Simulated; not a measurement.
## Run report: AgCl, single-point calculation

The run: single-point calculation of AgCl (Fm-3m, 2 atoms in the cell). Method and program: DFT, HSE06, plane waves, PAW, no spin polarisation (unnamed code).

The structure was built on a prototype by a generator. The geometry comes from this level: r2SCAN.

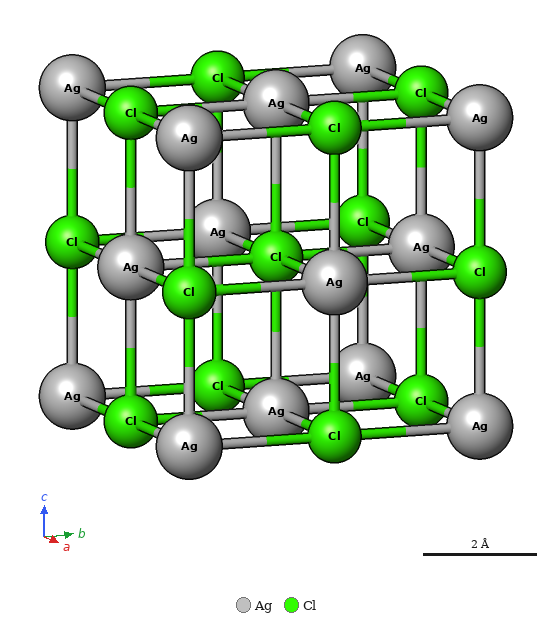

Fig. 1: The structure (ball-and-stick view of the cell 4 times as large as that of the calculation, set on its symmetry axes, seen slightly off an axis). An atom can appear more than once, as a periodic image. Near neighbours in the periodic cell (some may lie outside the picture): Ag has 6 Cl at 2.77 Å; Cl has 6 Ag at 2.77 Å.

## Input file
```yaml
crystal:
  lattice:
    - [0.0, 2.7731838126, 2.7731838126]
    - [2.7731838126, 0.0, 2.7731838126]
    - [2.7731838126, 2.7731838126, 0.0]
  atoms:
    - { symbol: Ag, position: [0.0, 0.0, 0.0] }
    - { symbol: Cl, position: [0.5, 0.5, 0.5] }
kpoints:
  mp_grid: { grid: [4, 4, 4] }
  band_path:
    path:
      - [0.0, 0.0, 0.0]
      - [0.5, 0.0, 0.5]
      - [0.625, 0.25, 0.625]
      - [0.375, 0.375, 0.75]
      - [0.5, 0.5, 0.5]
      - [0.5, 0.25, 0.75]
      - [0.0, 0.0, 0.5]
      - [0.0375, 0.0375, 0.075]
    npoints: 1
hamiltonian:
  xc: hse06
scf:
  occupations: { method: fixed }
  n_extra_bands: 4
output:
  forces: true
  stress: true
  eigenvalues: true
```

Machine: 4 threads of Arm Neoverse V2, 24 GiB of memory available, shared host.

Launched with:
```bash
dft run input.yaml --threads 4 --pin off --max-ram 3686MiB --backend cpu --events-out ev --progress --plain --runs-dir out
```

## Log
```
Warning: output.stress: scf.convergence.dr2_threshold = 1e-7 eV (the SCF's general default) is looser than the 2e-10 eV advised for a printed stress (1e-10 eV for each atom of the cell: 2). What an SCF threshold leaves in a stress goes as its square root, and in the free energy as the threshold itself, and one threshold admits the most on a small cell: of the crystals measured, under no hybrid functional and no lock of the moments, on runs that ended without the residual-converged pass, on stresses that held no estimate of that error, the worst erred by over 100 MPa in a component at 1e-7 eV an atom and by under 5 at 1e-10. Set scf.convergence.dr2_threshold to 2e-10 eV or tighter. The threshold is an SCF's pass mark: one that does not reach it within its budget of iterations ends unconverged, or closes short of it on a stop that the run arms, and scf.convergence.dr2_threshold's page says what that costs each kind of run
Warning: output.stress: scf.exx.energy_threshold = 1e-6 eV is looser than the 2e-8 eV advised for a stress under a hybrid functional (1e-8 eV for each atom of the cell: 2). Every SCF of the exchange loop can meet its threshold on dr2 while the loop round them stops early: no threshold on dr2 bounds what that leaves in the stress. Set scf.exx.energy_threshold to 2e-8 eV or tighter. The threshold is the loop's pass mark: a loop that does not reach it within its budget of cycles ends unconverged, and scf.exx.energy_threshold's page has the law
scf.n_extra_bands = 4 over 13 filled bands (N_el = 26.0): the run solves 17 bands
Engine: dft, aarch64-unknown-linux-gnu
Pseudopotentials: kind: paw
Pseudopotential: Ag, paw, valence charge 19, recommended cutoff 420 eV (normal), Ag.paw
Pseudopotential: Cl, paw, valence charge 7, recommended cutoff 420 eV (normal), Cl.paw
Functional definition: HSE06
  parameter a = 0.25
  parameter omega = 0.11/bohr
  exchange = pbe_x - a*pbe_x_sr(omega) + a*exact_x_sr(omega)
  correlation = pbe_c
davidson cushion auto → on  (no smearing: the cushion is to keep the highest requested band from converging to the state above it; pin scf.eigensolver.cushion to override)
Crystal: 2 atoms, lattice volume = 42.655 Å³
Basis set: ecut = 420 eV, 869 PW (Γ), exchange–correlation on 54×54×54 points (8 copies of the dense FFT grid, shifted against one another)
Bands: 17, of which v1, the nominal top of the filled ones, is band 13 counted from 1 (12 counted from 0)
Symmetry: 48 space group operations
Space group: Fm-3m (ITA 225), of the structure as read, at distance tolerance 3.5e-5 Å
k-points: 8 of 64
Non-local potential: Ag, projectors of the file, l = 0: 3, l = 1: 2, l = 2: 2, l = 3: 1
Non-local potential: Cl, projectors of the file, l = 0: 2, l = 1: 2, l = 2: 2
PAW form: soft (Blöchl's): semilocal exchange-correlation on the pseudo side does not see the compensation charge
PAW frozen core: Ag, regenerated for the run's functional, and the local potential with it (the file was generated under x = pbe(κ = 0.804, μ = 0.2195149727645171), c = pbe(β = 0.06672455060314922))
PAW frozen core: Cl, regenerated for the run's functional, and the local potential with it (the file was generated under x = pbe(κ = 0.804, μ = 0.2195149727645171), c = pbe(β = 0.06672455060314922))
PAW one-centre angular grid: Ag, 590 points (default); XC on 96 Gauss nodes
PAW one-centre angular grid: Cl, 110 points (default); XC on 64 Gauss nodes
Initial density: superposition of atomic densities (neutral atoms: chi_scale 0, normalization atom), corrected by the library's trained network
Initial wavefunctions: pseudopotential atomic-orbital guess
Functional: x = pbe(κ = 0.804, μ = 0.2195149727645171), c = pbe(β = 0.06672455060314922), warm-up for x = pbe(κ = 0.804, μ = 0.2195149727645171) + 0.25 (exact − pbe) at short range (hse, ω = 0.20786987370883472 Å⁻¹), c = pbe(β = 0.06672455060314922); HSE06 as pw.x's `hse` composes it (authors' and Libxc's form: `xc: wpbeh`)
SCF iter   1: F=—  HF=-8670.877705 eV  |F-HF|=—  |Δ(HF+E_count)|=         —  Δρ=1.60e-3  dr2=8.21e-4  ethr=1.77e-3  ⟨swp⟩=7.6  Hψ=605  notcnv=0
preconditioner: auto → none  [insulator: Δε(μ)=0.891 eV  Ē_g=10.926 eV  n_scr=14 (ndim 8)  ℏωp=24.1 eV  f_vac=0.036]
SCF iter   2: F=—  HF=-8670.877735 eV  |F-HF|=—  |Δ(HF+E_count)|=   2.97e-5  Δρ=6.88e-4  dr2=2.07e-4  ethr=3.16e-6  ⟨swp⟩=4.1  Hψ=456  notcnv=0
iter 3 solved again at ethr=1.64e-8 eV; its pass at ethr=7.97e-7 eV (dr2=4.25e-6 eV) is discarded
SCF iter   3: F=-8670.877693 eV  HF=-8670.877682 eV  |F-HF|=1.15e-5  |Δ(HF+E_count)|=   5.30e-5  Δρ=1.59e-4  dr2=4.27e-6  ethr=1.64e-8  ⟨swp⟩=2.6  Hψ=679  notcnv=0
SCF 1 stopped early in 3 iterations: F = -8670.877693 eV  dr2 = 4.27e-6
  greatest PAW one-centre occupation: 1.000 electrons in one spin orbital (limit 2), on the Ag atom at site 0 (counted from 0), in its partial waves of l = 0
Initial density: handed on by an earlier stage of this run
Initial wavefunctions: those handed on with the density
Functional: x = pbe(κ = 0.804, μ = 0.2195149727645171) + 0.25 (exact − pbe) at short range (hse, ω = 0.20786987370883472 Å⁻¹), c = pbe(β = 0.06672455060314922); HSE06 as pw.x's `hse` composes it (authors' and Libxc's form: `xc: wpbeh`)
Exchange kernel: α = 0.2500, screened, ω = 0.2079 Å⁻¹, Wigner–Seitz truncation, v(0) = 1023.9574 eV·Å³, q-mesh 4×4×4, nearest image of the exchange supercell L = 15.69 Å, pair-density grid 15×15×15, without the augmentation charges, whose exchange is taken in its separable form by FFT convolution over the k-point mesh (sized by the pseudopotential files, 24×24×24 at the most), smooth part of the exact exchange by density-matrix convolution
Frozen-core exchange: fock
SCF iter   1: F=—  HF=-8675.054559 eV  |F-HF|=—  |Δ(HF+E_count)|=         —  Δρ=9.45e-3  dr2=3.97e-2  ethr=1.64e-7  ⟨swp⟩=6.8  Hψ=714  notcnv=0
preconditioner: auto → none  [insulator: Δε(μ)=2.435 eV  Ē_g=13.005 eV  n_scr=14 (ndim 8)  ℏωp=24.1 eV  f_vac=0.036]
SCF iter   2: F=—  HF=-8675.044321 eV  |F-HF|=—  |Δ(HF+E_count)|=   1.02e-2  Δρ=3.85e-3  dr2=4.33e-3  ethr=1.64e-7  ⟨swp⟩=5.0  Hψ=614  notcnv=0
SCF iter   3: F=—  HF=-8675.050944 eV  |F-HF|=—  |Δ(HF+E_count)|=   6.62e-3  Δρ=2.09e-3  dr2=1.41e-3  ethr=1.64e-7  ⟨swp⟩=4.1  Hψ=536  notcnv=0
SCF iter   4: F=—  HF=-8675.050660 eV  |F-HF|=—  |Δ(HF+E_count)|=   2.84e-4  Δρ=8.39e-4  dr2=1.77e-4  ethr=1.64e-7  ⟨swp⟩=3.8  Hψ=446  notcnv=0
SCF iter   5: F=—  HF=-8675.050877 eV  |F-HF|=—  |Δ(HF+E_count)|=   2.17e-4  Δρ=3.67e-4  dr2=5.25e-5  ethr=1.64e-7  ⟨swp⟩=3.2  Hψ=411  notcnv=0
SCF iter   6: F=-8675.050861 eV  HF=-8675.050861 eV  |F-HF|=1.96e-7  |Δ(HF+E_count)|=   1.54e-5  Δρ=2.85e-5  dr2=1.67e-6  ethr=1.64e-7  ⟨swp⟩=3.0  Hψ=356  notcnv=0
SCF 2 stopped early in 6 iterations: F = -8675.050861 eV  dr2 = 1.67e-6
  greatest PAW one-centre occupation: 1.001 electrons in one spin orbital (limit 2), on the Ag atom at site 0 (counted from 0), in its partial waves of l = 1
hybrid outer 1: dexx = +8.784e-3 eV, tail = 1.70e-5 eV
Exchange kernel: α = 0.2500, screened, ω = 0.2079 Å⁻¹, Wigner–Seitz truncation, v(0) = 1023.9574 eV·Å³, q-mesh 4×4×4, nearest image of the exchange supercell L = 15.69 Å, pair-density grid 15×15×15, without the augmentation charges, whose exchange is taken in its separable form by FFT convolution over the k-point mesh (sized by the pseudopotential files, 24×24×24 at the most), smooth part of the exact exchange by density-matrix convolution
Frozen-core exchange: fock
SCF iter   1: F=—  HF=-8675.050899 eV  |F-HF|=—  |Δ(HF+E_count)|=         —  Δρ=4.90e-5  dr2=2.55e-7  ethr=3.26e-7  ⟨swp⟩=3.0  Hψ=355  notcnv=0
preconditioner: auto → none  [insulator: Δε(μ)=2.417 eV  Ē_g=12.921 eV  n_scr=14 (ndim 8)  ℏωp=24.1 eV  f_vac=0.039]
SCF iter   2: F=—  HF=-8675.050899 eV  |F-HF|=—  |Δ(HF+E_count)|=   3.45e-8  Δρ=1.76e-5  dr2=5.35e-8  ethr=9.52e-10  ⟨swp⟩=3.0  Hψ=386  notcnv=0
SCF iter   3: F=-8675.050899 eV  HF=-8675.050899 eV  |F-HF|=3.39e-9  |Δ(HF+E_count)|=   1.31e-8  Δρ=3.41e-6  dr2=9.75e-9  ethr=1.77e-10  ⟨swp⟩=3.0  Hψ=370  notcnv=0
SCF 3 converged in 3 iterations: F = -8675.050899 eV  dr2 = 9.75e-9
  Residual-converged pass: ⟨swp⟩=2.9  Hψ=286  notcnv=0  max |occ|·‖R‖ = 2.3e-6 eV (tolerance 2.4e-6 eV)  dr2=9.77e-9  dr2_onsite=6.27e-10  max |Δocc| = 0.0e0
```

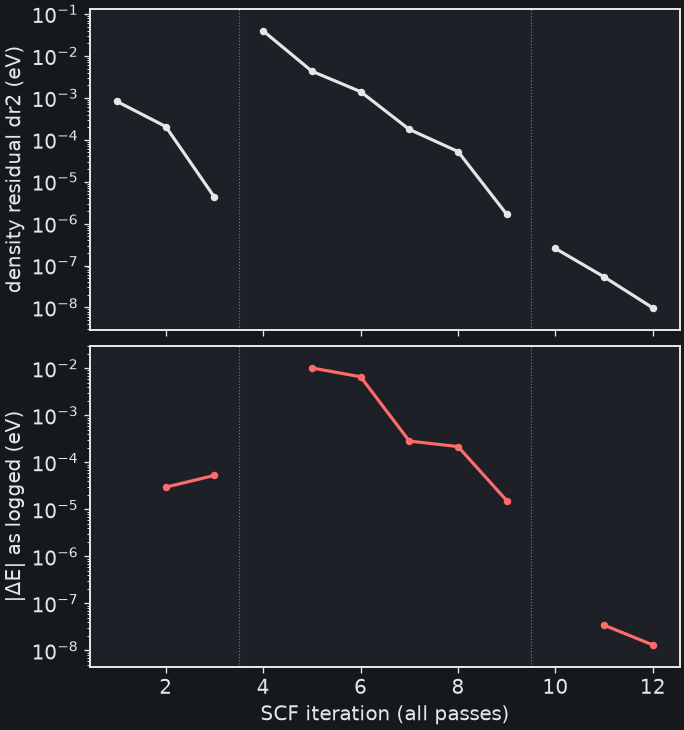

Fig. 2: Convergence of the self-consistent field: density residual dr2 and size of the energy change against the SCF iteration. The run starts with a semilocal functional; after that each stretch between dotted lines is one SCF of the hybrid functional between two exact rebuilds of the exchange operator by the outer loop. Early passes are stopped at a loose threshold. The passes take 3, 6 and 3 iterations.

```
hybrid outer 2: dexx = +1.852e-7 eV, tail = 3.36e-8 eV, Δε = 1.53e-3 eV (about 7.06e-5 eV left of the loop's levels)
NSCF: frozen V_eff on 8 k-points
hybrid SCF converged: 2 outer / 9 inner (+3 warm-up), last move |dexx| = 1.85e-7 eV, tail = 3.36e-8 eV
Stability not checked: this state was not tested for a lower state beside it, because the functional holds exact exchange (a hybrid, or Hartree-Fock), whose exchange loop this test does not read (fock_operator; see scf.lower_state_search)
Free energy (F): -8675.050899 eV
Frozen-core exchange: fock
Harris-Foulkes:  -8675.050899 eV  (|F-HF|=3.39e-9)
Internal energy: -8675.050899 eV  (E = F + TS)
E sigma→0 (E₀):  -8675.050899 eV
Fermi energy:    7.072703 eV
--- Per-component energies (eV) ---
  E_band       = -416.756651
  E_kinetic    = 690.851371
  E_local      = -3217.990965  (includes V_loc(G=0)·N_el)
  E_nonlocal   = 114.059940
  E_hartree    = 1415.558306
  E_xc         = -231.967167
  E_vxc        = -281.052131  (∫ρ·V_xc dr)
  E_exx        = -95.662139  (= α·E_x^exact, valence–valence)
  E_paw        = -4532.739460  (= ΣΔE_a)
  E_vpaw       = -362.422203  (= ΣTr[D̂ρ^β])
  E_aug_tail   = 0.000410  (compensation charges beyond the density's cutoff)
  E_ewald      = -2816.471198
  E_core_change = -0.689996  (= ΣΔE_core)
  E_smearing   = -0.000000  (= −TS)
  E_closure    = -0.000001  (closes the sum)
  Σ components = -8675.050899   (vs F -8675.050899, Δ=0.00e0)
--- Forces (eV/Å), atoms counted from 1 ---
  atom   1  Ag     0.00000000     0.00000000     0.00000000
  atom   2  Cl     0.00000000    -0.00000000     0.00000000
  max |Σ_I F_I| component: 5.78e-30 eV/Å
--- Stress (GPa, compression-positive) ---
        1.502135      -0.000000       0.000000
        0.000000       1.502135       0.000000
       -0.000000      -0.000000       1.502135
  P = ⅓ Tr σ = 1.5021 GPa (15.021 kbar)
--- Band table (eV; the first three rows and the last of 8) ---
  k-point 0: bands = ["-86.7648", "-49.0095", "-49.0095", "-49.0095", "-9.1842", "4.2098", "4.2098", "4.2098", "4.2100", "4.2100", "4.8501", "4.8501", "4.8501", "9.4897", "19.4206", "19.4206", "19.4206"]
  k-point 1: bands = ["-86.7648", "-49.0111", "-49.0098", "-49.0098", "-8.9555", "2.8116", "3.0855", "3.0855", "4.3866", "4.3866", "4.8106", "6.2396", "6.2396", "11.5312", "16.4779", "17.8860", "17.8860"]
  k-point 2: bands = ["-86.7647", "-49.0127", "-49.0100", "-49.0100", "-8.7061", "1.6919", "2.5616", "2.5616", "4.5718", "4.5718", "5.0117", "7.0727", "7.0727", "12.7151", "15.5520", "16.3236", "16.3236"]
  k-point 7: bands = ["-86.7647", "-49.0114", "-49.0114", "-49.0108", "-8.6568", "2.6299", "2.9765", "2.9765", "4.6711", "4.6938", "4.7717", "4.7717", "5.8037", "12.9506", "16.4974", "16.4974", "16.7624"]
```

## File bands.tsv
```
# k_distance	band_0	band_1	band_2	band_3	band_4	band_5	band_6	band_7	band_8	band_9	band_10	band_11	band_12	band_13	band_14	band_15	band_16
# fermi_ev = 7.072703
# lock_threshold_ev = 1e-6
# [0, 0, 0] at k_distance = 0.000000
# [0.5, 0, 0.5] at k_distance = 1.132847
# [0.625, 0.25, 0.625] at k_distance = 1.533369
# [0.375, 0.375, 0.75] at k_distance = 2.227093
# [0.5, 0.5, 0.5] at k_distance = 2.920817
# [0.5, 0.25, 0.75] at k_distance = 3.721861
# [0, 0, 0.5] at k_distance = 4.522905
# [0.0375, 0.0375, 0.075] at k_distance = 5.408592
# levels_relative_to = fermi_ev
# free_energy_ev = -8675.050899
# largest_residual_norms_ev = 6.111e-4 8.643e-5 6.546e-5 1.308e-4 1.793e-4 8.612e-4 1.108e-3 1.111e-3 2.220e-3 2.222e-3 1.533e-3 1.690e-3 1.252e-3 6.977e-4 1.146e-3 7.981e-4 9.944e-4
0.000000	-93.837544	-56.082180	-56.082180	-56.082180	-16.256869	-2.862899	-2.862899	-2.862899	-2.862715	-2.862715	-2.222618	-2.222618	-2.222618	2.417037	12.347902	12.347902	12.347902
1.132847	-93.837387	-56.084774	-56.083304	-56.083304	-15.768192	-4.364768	-3.175429	-3.014926	-3.014926	-2.676398	-2.379173	-2.379173	-2.308681	4.023082	9.372429	10.347700	13.438678
1.533369	-93.837393	-56.084405	-56.084026	-56.083135	-15.740361	-4.353592	-4.260262	-4.058632	-2.700331	-2.438284	-2.195483	-1.931740	-1.163856	5.276423	8.764583	9.746109	11.575611
2.227093	-93.837393	-56.084405	-56.084026	-56.083135	-15.740361	-4.353592	-4.260262	-4.058632	-2.700331	-2.438284	-2.195483	-1.931740	-1.163856	5.276423	8.764583	9.746109	11.575611
2.920817	-93.837423	-56.085390	-56.082729	-56.082729	-15.778844	-5.380826	-4.511081	-4.511081	-2.500912	-2.500912	-2.060986	0.000000	0.000000	5.642433	8.479309	9.250880	9.250880
3.721861	-93.837394	-56.084117	-56.084117	-56.083508	-15.729502	-4.442821	-4.096188	-4.096188	-2.401617	-2.378899	-2.300991	-2.300991	-1.268978	5.877890	9.424719	9.424719	9.689719
4.522905	-93.837423	-56.085390	-56.082729	-56.082729	-15.778844	-5.380826	-4.511081	-4.511081	-2.500912	-2.500912	-2.060986	0.000000	0.000000	5.642433	8.479309	9.250880	9.250880
5.408592	-93.837539	-56.082290	-56.082217	-56.082196	-16.240770	-3.104032	-3.029374	-2.926459	-2.855028	-2.845540	-2.181728	-2.175751	-1.945512	2.603188	11.909931	12.213010	12.371881
```

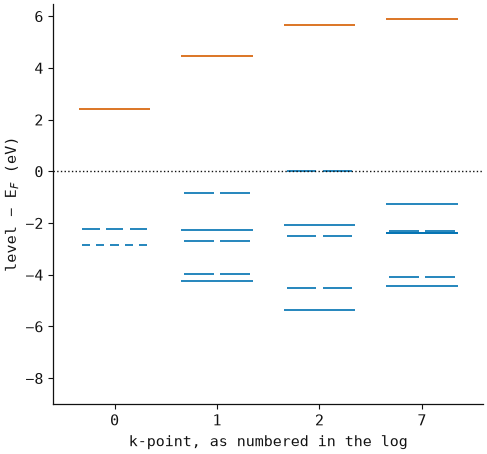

Fig. 3: Kohn–Sham levels near the Fermi level (dotted) at the few k-points that the log prints; levels within 0.02 eV of each other stand side by side. Among these points the highest filled and lowest empty levels are 2.42 eV apart, which is the gap on the mesh.

## Summary

```csv
quantity,value
outcome,converged
space group (tolerance 0.01 Å),Fm-3m (225)
electrons treated,26
free energy,−8675.0509 eV
Fermi energy,7.073 eV
gap on the k-point mesh,2.42 eV
pressure,1.50 GPa
largest force (length of the vector),under 0.001 eV/Å
wall time,8.9 s (CPU time 30 s)
peak memory,0.62 GiB
```

Warnings of the run: the exchange loop's threshold is looser than advised for the stress; the SCF threshold is looser than advised for the printed stress.
